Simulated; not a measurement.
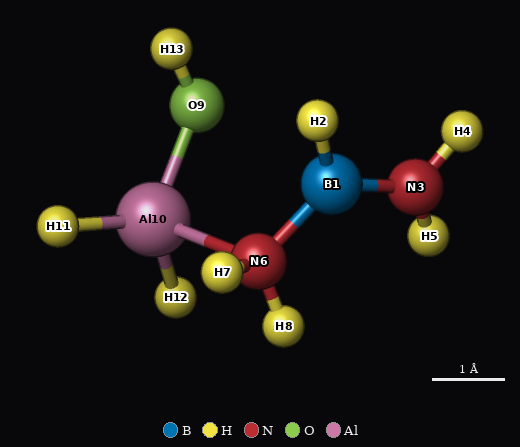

*The structure as given in the input (ball-and-stick view, seen at a tilt; atoms are numbered from 1 in the order of the input). Sticks mark near contacts.*

# Nudged elastic band, with input and output: AlBN2H8O (part 1 of 2)

System: AlBN2H8O.
Method: RKS BLYP/def2-SVP.

The run did not end well. It belongs to a series of runs on one base structure; here: band between the two ends.

### The input
```yaml
crystal:
  periodic: [false, false, false]
  atoms:
    - { symbol: B, position_ang: [-0.011004, -0.24681, -0.307465] }
    - { symbol: H, position_ang: [-0.148328, -1.094986, 0.541405] }
    - { symbol: "N", position_ang: [1.249301, 0.038381, -0.841436] }
    - { symbol: H, position_ang: [2.099265, -0.355436, -0.437169] }
    - { symbol: H, position_ang: [1.436213, 0.795476, -1.503271] }
    - { symbol: "N", position_ang: [-1.239351, 0.440642, -0.81252] }
    - { symbol: H, position_ang: [-2.081307, -0.147507, -0.7579] }
    - { symbol: H, position_ang: [-1.17324, 0.817014, -1.768844] }
    - { symbol: O, position_ang: [-0.327476, 1.945737, 1.601031] }
    - { symbol: Al, position_ang: [-1.631137, 2.137792, 0.433626] }
    - { symbol: H, position_ang: [-3.135656, 1.811288, 0.908535] }
    - { symbol: H, position_ang: [-1.337376, 3.29462, -0.63823] }
    - { symbol: H, position_ang: [-0.486204, 1.50479, 2.452539] }
basis:
  gaussian: { orbitals: def2-SVP }
hamiltonian:
  xc: blyp
neb:
  order_check: false
  images: 7
  f_tol: 0.05
  max_iterations: 60
  final_atoms:
    - { symbol: B, position_ang: [-0.57876283, 0.63560303, -0.67076665] }
    - { symbol: H, position_ang: [1.60922356, -1.11743637, 2.56252462] }
    - { symbol: "N", position_ang: [0.80620611, 0.34824936, -0.40803939] }
    - { symbol: H, position_ang: [1.29974184, -0.464502, -0.77548988] }
    - { symbol: H, position_ang: [1.43104659, 1.07779575, -0.06697112] }
    - { symbol: "N", position_ang: [-1.43236797, -0.30917864, -1.32509018] }
    - { symbol: H, position_ang: [-1.14277493, -1.2398431, -1.622288] }
    - { symbol: H, position_ang: [-2.42662337, -0.12888044, -1.45344856] }
    - { symbol: O, position_ang: [-1.09183411, 1.86176621, -0.26019416] }
    - { symbol: Al, position_ang: [-1.94812988, 3.26346372, 0.18843554] }
    - { symbol: H, position_ang: [-3.49513858, 3.37974045, -0.17353619] }
    - { symbol: H, position_ang: [-1.15771927, 4.4144936, 0.95016424] }
    - { symbol: H, position_ang: [1.34083284, -0.78027056, 1.92500073] }
  initial_path:
    images:
      - { positions_ang: [[-0.011004, -0.24681, -0.307465], [-0.148328, -1.094986, 0.541405], [1.249301, 0.038381, -0.841436], [2.099265, -0.355436, -0.437169], [1.436213, 0.795476, -1.503271], [-1.239351, 0.440642, -0.81252], [-2.081307, -0.147507, -0.7579], [-1.17324, 0.817014, -1.768844], [-0.327476, 1.945737, 1.601031], [-1.631137, 2.137792, 0.433626], [-3.135656, 1.811288, 0.908535], [-1.337376, 3.29462, -0.63823], [-0.486204, 1.50479, 2.452539]] }
      - { positions_ang: [[-0.00866769, -0.18538212, -0.23077383], [-0.11812581, -0.82583425, 0.79080014], [1.27534228, 0.03057179, -0.81932834], [2.0304716, -0.49358456, -0.57968263], [1.52956261, 0.82859586, -1.38076977], [-1.26220207, 0.33249442, -0.80890979], [-2.06131496, -0.31292454, -0.74839855], [-1.27221557, 0.82064501, -1.68202525], [-0.30169263, 1.85965826, 1.33898707], [-1.65381743, 2.23985946, 0.4176372], [-3.09248618, 1.83656038, 0.59854516], [-1.45129487, 3.47288901, -0.25110081], [-0.39985928, 1.3374523, 2.22532041]] }
      - { positions_ang: [[-0.00633138, -0.12395424, -0.15408266], [-0.08792361, -0.55668251, 1.04019528], [1.30138357, 0.02276258, -0.79722067], [1.9616782, -0.63173313, -0.72219626], [1.62291223, 0.86171572, -1.25826853], [-1.28505315, 0.22434683, -0.80529958], [-2.04132291, -0.47834209, -0.73889711], [-1.37119114, 0.82427602, -1.5952065], [-0.27590926, 1.77357952, 1.07694313], [-1.67649787, 2.34192692, 0.40164839], [-3.04931637, 1.86183275, 0.28855532], [-1.56521374, 3.65115803, 0.13602837], [-0.31351457, 1.1701146, 1.99810181]] }
      - { positions_ang: [[-0.00399508, -0.06252635, -0.0773915], [-0.05772142, -0.28753076, 1.28959042], [1.32742485, 0.01495336, -0.77511301], [1.8928848, -0.76988169, -0.86470989], [1.71626184, 0.89483558, -1.1357673], [-1.30790422, 0.11619925, -0.80168937], [-2.02133087, -0.64375963, -0.72939566], [-1.47016671, 0.82790702, -1.50838774], [-0.25012589, 1.68750077, 0.8148992], [-1.6991783, 2.44399438, 0.38565959], [-3.00614655, 1.88710513, -0.02143452], [-1.67913262, 3.82942704, 0.52315756], [-0.22716985, 1.00277691, 1.77088322]] }
      - { positions_ang: [[-0.00165877, -0.00109847, -0.00070033], [-0.02751922, -0.01837902, 1.53898556], [1.35346614, 0.00714415, -0.75300535], [1.8240914, -0.90803026, -1.00722352], [1.80961145, 0.92795543, -1.01326606], [-1.33075529, 0.00805167, -0.79807915], [-2.00133882, -0.80917717, -0.71989422], [-1.56914228, 0.83153803, -1.42156899], [-0.22434251, 1.60142203, 0.55285526], [-1.72185873, 2.54606184, 0.36967078], [-2.96297674, 1.9123775, -0.33142436], [-1.79305149, 4.00769606, 0.91028674], [-0.14082513, 0.83543921, 1.54366463]] }
      - { positions_ang: [[-0.14593478, 0.1580769, -0.16821691], [0.38166647, -0.29314336, 1.79487032], [1.21665113, 0.09242045, -0.66676386], [1.69300401, -0.79714819, -0.94929011], [1.71497024, 0.96541551, -0.77669233], [-1.35615846, -0.07125591, -0.92983191], [-1.78669785, -0.91684365, -0.94549266], [-1.78351256, 0.59143341, -1.42953888], [-0.44121541, 1.66650808, 0.34959291], [-1.77842652, 2.72541231, 0.32436197], [-3.0960172, 2.27921824, -0.29195231], [-1.63421843, 4.10939544, 0.92025612], [0.22958936, 0.43151177, 1.63899865]] }
      - { positions_ang: [[-0.2902108, 0.31725228, -0.33573349], [0.79085217, -0.56790769, 2.05075509], [1.07983613, 0.17769675, -0.58052237], [1.56191662, -0.68626613, -0.8913567], [1.62032902, 1.00287559, -0.54011859], [-1.38156163, -0.15056349, -1.06158467], [-1.57205688, -1.02451014, -1.17109111], [-1.99788283, 0.35132879, -1.43750877], [-0.65808831, 1.73159412, 0.14633055], [-1.8349943, 2.90476278, 0.27905316], [-3.22905766, 2.64605897, -0.25248027], [-1.47538538, 4.21109483, 0.93022549], [0.60000385, 0.02758432, 1.73433268]] }
      - { positions_ang: [[-0.43448681, 0.47642765, -0.50325007], [1.20003786, -0.84267203, 2.30663986], [0.94302112, 0.26297306, -0.49428088], [1.43082923, -0.57538406, -0.83342329], [1.52568781, 1.04033567, -0.30354485], [-1.4069648, -0.22987107, -1.19333742], [-1.35741591, -1.13217662, -1.39668956], [-2.2122531, 0.11122418, -1.44547867], [-0.87496121, 1.79668017, -0.05693181], [-1.89156209, 3.08411325, 0.23374435], [-3.36209812, 3.01289971, -0.21300823], [-1.31655232, 4.31279421, 0.94019487], [0.97041835, -0.37634312, 1.8296667]] }
      - { positions_ang: [[-0.57876283, 0.63560303, -0.67076665], [1.60922356, -1.11743637, 2.56252462], [0.80620611, 0.34824936, -0.40803939], [1.29974184, -0.464502, -0.77548988], [1.43104659, 1.07779575, -0.06697112], [-1.43236797, -0.30917864, -1.32509018], [-1.14277493, -1.2398431, -1.622288], [-2.42662337, -0.12888044, -1.45344856], [-1.09183411, 1.86176621, -0.26019416], [-1.94812988, 3.26346372, 0.18843554], [-3.49513858, 3.37974045, -0.17353619], [-1.15771927, 4.4144936, 0.95016424], [1.34083284, -0.78027056, 1.92500073]] }
```

Launch command:
```bash
dft run input.yaml --threads 4 --pin off --max-ram 5120MiB --backend cpu --events-out ev --progress --plain --runs-dir out
```

### The program's output
```
Engine: dft, aarch64-unknown-linux-gnu
Functional definition: BLYP
  parameter beta = 0.0042
  parameter a = 0.04918
  parameter b = 0.132
  parameter c = 0.2533
  parameter d = 0.349
  exchange = b88_x(beta = beta)
  correlation = lyp_c(a = a, b = b, c = c, d = d)
1298 factors; their error is unknown
mean field evaluation 1: about -12407.5728 eV, gradient 9.7e1 eV
mean field evaluation 2: about -12317.0650 eV, gradient 2.1e2 eV
mean field evaluation 4: about -12425.1509 eV, gradient 2.1e1 eV
mean field evaluation 8: about -12425.9532 eV, gradient 2.0e-1 eV
mean field evaluation 16: about -12425.8989 eV, gradient 4.2e-4 eV
mean field -12425.89892653 eV, -456.6433629732 hartree, gradient 1.3e-5 eV, S^2 0.000000; 0 other end points of the search recorded, 0 dependent functions left out
the calculation of the forces begins
reference -12425.89932474 eV, -456.6433776072 hartree; 24, 24 occupied and 90, 90 virtual orbitals, 1298 factors
1298 factors; their error is unknown
mean field evaluation 32: about -12426.0564 eV, gradient 6.4e-3 eV
mean field -12426.05639017 eV, -456.6491496554 hartree, gradient 1.3e-5 eV, S^2 0.000000; 0 other end points of the search recorded, 0 dependent functions left out
[... from here on the field's lines of each further geometry are left out, up to the last ...]
NEB iter   1: max|band force component| = 7.557e0 eV/Å  barrier→ = 5.2023 eV  barrier← = 5.3597 eV  Δτ_max = 0.2000 Å  (262 SCF iters)
NEB iter   2: max|band force component| = 3.973e0 eV/Å  barrier→ = 3.3798 eV  barrier← = 3.5373 eV  Δτ_max = 0.2000 Å  (250 SCF iters)
NEB iter   3: max|band force component| = 3.438e0 eV/Å  barrier→ = 2.9373 eV  barrier← = 3.0948 eV  Δτ_max = 0.2000 Å  (237 SCF iters)
NEB iter   4: max|band force component| = 1.629e0 eV/Å  barrier→ = 2.6645 eV  barrier← = 2.8220 eV  Δτ_max = 0.2000 Å  (226 SCF iters)
NEB iter   5: max|band force component| = 1.535e0 eV/Å  barrier→ = 2.1556 eV  barrier← = 2.3131 eV  Δτ_max = 0.2000 Å  (216 SCF iters)
NEB iter   6: max|band force component| = 1.272e0 eV/Å  barrier→ = 1.8176 eV  barrier← = 1.9751 eV  Δτ_max = 0.2000 Å  (225 SCF iters)
NEB iter   7: max|band force component| = 1.069e0 eV/Å  barrier→ = 1.9674 eV  barrier← = 2.1249 eV  Δτ_max = 0.2000 Å  (224 SCF iters)
NEB iter   8: max|band force component| = 1.376e0 eV/Å  barrier→ = 2.1523 eV  barrier← = 2.3098 eV  Δτ_max = 0.2000 Å  (219 SCF iters)
NEB iter   9: max|band force component| = 1.342e0 eV/Å  barrier→ = 2.4657 eV  barrier← = 2.6231 eV  Δτ_max = 0.2000 Å  (221 SCF iters)
NEB iter  10: max|band force component| = 1.407e0 eV/Å  barrier→ = 2.8508 eV  barrier← = 3.0083 eV  Δτ_max = 0.1015 Å  (210 SCF iters)
NEB iter  11: max|band force component| = 2.466e0 eV/Å  barrier→ = 2.6978 eV  barrier← = 2.8553 eV  Δτ_max = 0.0500 Å  (216 SCF iters)
NEB iter  12: max|band force component| = 2.398e0 eV/Å  barrier→ = 2.4959 eV  barrier← = 2.6534 eV  Δτ_max = 0.0500 Å  (207 SCF iters)
NEB iter  13: max|band force component| = 2.341e0 eV/Å  barrier→ = 2.2835 eV  barrier← = 2.4409 eV  Δτ_max = 0.1000 Å  (210 SCF iters)
NEB iter  14: max|band force component| = 2.795e0 eV/Å  barrier→ = 2.0730 eV  barrier← = 2.2305 eV  Δτ_max = 0.2000 Å  (211 SCF iters)
NEB iter  15: max|band force component| = 4.241e0 eV/Å  barrier→ = 1.7324 eV  barrier← = 1.8899 eV  Δτ_max = 0.1008 Å  (220 SCF iters)
NEB iter  16: max|band force component| = 3.828e0 eV/Å  barrier→ = 1.3875 eV  barrier← = 1.5449 eV  Δτ_max = 0.2000 Å  (209 SCF iters)
NEB iter  17: max|band force component| = 2.778e0 eV/Å  barrier→ = 1.5354 eV  barrier← = 1.6929 eV  Δτ_max = 0.2000 Å  (219 SCF iters)
NEB iter  18: max|band force component| = 1.993e0 eV/Å  barrier→ = 2.2753 eV  barrier← = 2.4327 eV  Δτ_max = 0.1998 Å  (219 SCF iters)
NEB iter  19: max|band force component| = 1.426e0 eV/Å  barrier→ = 3.0109 eV  barrier← = 3.1683 eV  Δτ_max = 0.2000 Å  (211 SCF iters)
NEB iter  20: max|band force component| = 4.281e0 eV/Å  barrier→ = 3.7268 eV  barrier← = 3.8842 eV  Δτ_max = 0.1003 Å  (218 SCF iters)
NEB iter  21: max|band force component| = 3.145e0 eV/Å  barrier→ = 3.6216 eV  barrier← = 3.7790 eV  Δτ_max = 0.1010 Å  (208 SCF iters)
NEB iter  22: max|band force component| = 2.258e0 eV/Å  barrier→ = 3.2867 eV  barrier← = 3.4441 eV  Δτ_max = 0.1994 Å  (209 SCF iters)
NEB iter  23: max|band force component| = 2.451e0 eV/Å  barrier→ = 2.6214 eV  barrier← = 2.7788 eV  Δτ_max = 0.1995 Å  (227 SCF iters)
NEB iter  24: max|band force component| = 4.754e0 eV/Å  barrier→ = 2.0306 eV  barrier← = 2.1880 eV  Δτ_max = 0.0999 Å  (215 SCF iters)
NEB iter  25: max|band force component| = 2.480e0 eV/Å  barrier→ = 1.6316 eV  barrier← = 1.7891 eV  Δτ_max = 0.2000 Å  (209 SCF iters)
NEB iter  26: max|band force component| = 3.102e0 eV/Å  barrier→ = 1.3638 eV  barrier← = 1.5212 eV  Δτ_max = 0.1008 Å  (218 SCF iters)
NEB iter  27: max|band force component| = 1.231e0 eV/Å  barrier→ = 1.3014 eV  barrier← = 1.4588 eV  Δτ_max = 0.2000 Å  (208 SCF iters)
NEB iter  28: max|band force component| = 9.982e-1 eV/Å  barrier→ = 1.1852 eV  barrier← = 1.3427 eV  Δτ_max = 0.2000 Å  (221 SCF iters)
NEB iter  29: max|band force component| = 7.741e-1 eV/Å  barrier→ = 1.0934 eV  barrier← = 1.2509 eV  Δτ_max = 0.2000 Å  (210 SCF iters)
NEB iter  30: max|band force component| = 5.330e-1 eV/Å  barrier→ = 1.1292 eV  barrier← = 1.2867 eV  Δτ_max = 0.1999 Å  (214 SCF iters)
NEB iter  31: max|band force component| = 1.244e0 eV/Å  barrier→ = 1.2967 eV  barrier← = 1.4541 eV  Δτ_max = 0.1007 Å  (206 SCF iters)
NEB iter  32: max|band force component| = 8.056e-1 eV/Å  barrier→ = 1.5091 eV  barrier← = 1.6666 eV  Δτ_max = 0.1004 Å  (211 SCF iters)
NEB iter  33: max|band force component| = 1.902e0 eV/Å  barrier→ = 1.5880 eV  barrier← = 1.7455 eV  Δτ_max = 0.0502 Å  (212 SCF iters)
NEB iter  34: max|band force component| = 1.140e0 eV/Å  barrier→ = 1.6602 eV  barrier← = 1.8176 eV  CI = image 6  Δτ_max = 0.1001 Å  (205 SCF iters)
NEB iter  35: max|band force component| = 1.176e0 eV/Å  barrier→ = 1.4566 eV  barrier← = 1.6141 eV  CI = image 6  Δτ_max = 0.1995 Å  (210 SCF iters)
NEB iter  36: max|band force component| = 1.284e0 eV/Å  barrier→ = 1.0020 eV  barrier← = 1.1595 eV  CI = image 6  Δτ_max = 0.2000 Å  (220 SCF iters)
NEB iter  37: max|band force component| = 1.563e0 eV/Å  barrier→ = 0.8995 eV  barrier← = 1.0570 eV  CI = image 3  Δτ_max = 0.2000 Å  (215 SCF iters)
NEB iter  38: max|band force component| = 1.879e0 eV/Å  barrier→ = 1.3276 eV  barrier← = 1.4851 eV  CI = image 6  Δτ_max = 0.1996 Å  (221 SCF iters)
NEB iter  39: max|band force component| = 1.575e0 eV/Å  barrier→ = 0.9957 eV  barrier← = 1.1532 eV  CI = image 3  Δτ_max = 0.2000 Å  (208 SCF iters)
NEB iter  40: max|band force component| = 2.029e0 eV/Å  barrier→ = 1.6324 eV  barrier← = 1.7899 eV  CI = image 6  Δτ_max = 0.1996 Å  (227 SCF iters)
NEB iter  41: max|band force component| = 1.791e0 eV/Å  barrier→ = 0.9240 eV  barrier← = 1.0815 eV  CI = image 3  Δτ_max = 0.2000 Å  (213 SCF iters)
NEB iter  42: max|band force component| = 1.971e0 eV/Å  barrier→ = 1.7808 eV  barrier← = 1.9382 eV  CI = image 6  Δτ_max = 0.2000 Å  (217 SCF iters)
NEB iter  43: max|band force component| = 1.786e0 eV/Å  barrier→ = 1.0067 eV  barrier← = 1.1641 eV  CI = image 6  Δτ_max = 0.2000 Å  (222 SCF iters)
NEB iter  44: max|band force component| = 1.818e0 eV/Å  barrier→ = 1.1169 eV  barrier← = 1.2744 eV  CI = image 3  Δτ_max = 0.2000 Å  (212 SCF iters)
NEB iter  45: max|band force component| = 1.610e0 eV/Å  barrier→ = 1.4912 eV  barrier← = 1.6486 eV  CI = image 6  Δτ_max = 0.2000 Å  (222 SCF iters)
NEB iter  46: max|band force component| = 1.702e0 eV/Å  barrier→ = 1.1957 eV  barrier← = 1.3531 eV  CI = image 6  Δτ_max = 0.2000 Å  (204 SCF iters)
NEB iter  47: max|band force component| = 1.605e0 eV/Å  barrier→ = 1.0697 eV  barrier← = 1.2272 eV  CI = image 6  Δτ_max = 0.2000 Å  (210 SCF iters)
NEB iter  48: max|band force component| = 1.856e0 eV/Å  barrier→ = 1.3057 eV  barrier← = 1.4632 eV  CI = image 6  Δτ_max = 0.2000 Å  (208 SCF iters)
NEB iter  49: max|band force component| = 1.905e0 eV/Å  barrier→ = 1.6381 eV  barrier← = 1.7956 eV  CI = image 6  Δτ_max = 0.1997 Å  (213 SCF iters)
NEB iter  50: max|band force component| = 2.019e0 eV/Å  barrier→ = 1.6642 eV  barrier← = 1.8217 eV  CI = image 6  Δτ_max = 0.1995 Å  (215 SCF iters)
NEB iter  51: max|band force component| = 2.237e0 eV/Å  barrier→ = 1.4739 eV  barrier← = 1.6314 eV  CI = image 6  Δτ_max = 0.2000 Å  (206 SCF iters)
NEB iter  52: max|band force component| = 2.145e0 eV/Å  barrier→ = 1.2374 eV  barrier← = 1.3949 eV  CI = image 6  Δτ_max = 0.2000 Å  (214 SCF iters)
NEB iter  53: max|band force component| = 2.166e0 eV/Å  barrier→ = 1.0791 eV  barrier← = 1.2365 eV  CI = image 6  Δτ_max = 0.1996 Å  (206 SCF iters)
NEB iter  54: max|band force component| = 2.435e0 eV/Å  barrier→ = 0.9318 eV  barrier← = 1.0892 eV  CI = image 6  Δτ_max = 0.2000 Å  (205 SCF iters)
NEB iter  55: max|band force component| = 2.982e0 eV/Å  barrier→ = 0.9067 eV  barrier← = 1.0642 eV  CI = image 3  Δτ_max = 0.2000 Å  (226 SCF iters)
NEB iter  56: max|band force component| = 2.920e0 eV/Å  barrier→ = 0.8397 eV  barrier← = 0.9971 eV  CI = image 3  Δτ_max = 0.2000 Å  (205 SCF iters)
NEB iter  57: max|band force component| = 2.404e0 eV/Å  barrier→ = 1.1674 eV  barrier← = 1.3249 eV  CI = image 6  Δτ_max = 0.1998 Å  (208 SCF iters)
NEB iter  58: max|band force component| = 2.436e0 eV/Å  barrier→ = 0.8812 eV  barrier← = 1.0387 eV  CI = image 3  Δτ_max = 0.2000 Å  (209 SCF iters)
NEB iter  59: max|band force component| = 2.028e0 eV/Å  barrier→ = 1.3933 eV  barrier← = 1.5507 eV  CI = image 6  Δτ_max = 0.1991 Å  (213 SCF iters)
the calculation of the forces begins
reference -12424.95709246 eV, -456.6087512095 hartree; 24, 24 occupied and 90, 90 virtual orbitals, 1298 factors
these checks for a lower state are left out or cut short: starts, cluster_reference, orbital_swaps, neighbouring_geometries, increment
1298 factors; their error is unknown
mean field -12425.98077819 eV, -456.6463709661 hartree, gradient 2.5e-5 eV, S^2 0.000000; 0 other end points of the search recorded, 0 dependent functions left out
the calculation of the forces begins
reference -12425.98119962 eV, -456.6463864535 hartree; 24, 24 occupied and 90, 90 virtual orbitals, 1298 factors
NEB iter  60: max|band force component| = 2.151e0 eV/Å  barrier→ = 0.9585 eV  barrier← = 1.1160 eV  CI = image 3  Δτ_max = 0.2000 Å  (217 SCF iters)
```

Cost: the BLYP/def2-SVP path search behind this (13 atoms in its input) lasted 8.2 min of wall time on 4 threads of Arm Neoverse V1, with a peak memory of 0.17 GiB. The host was shared with other jobs. The program was a development build.
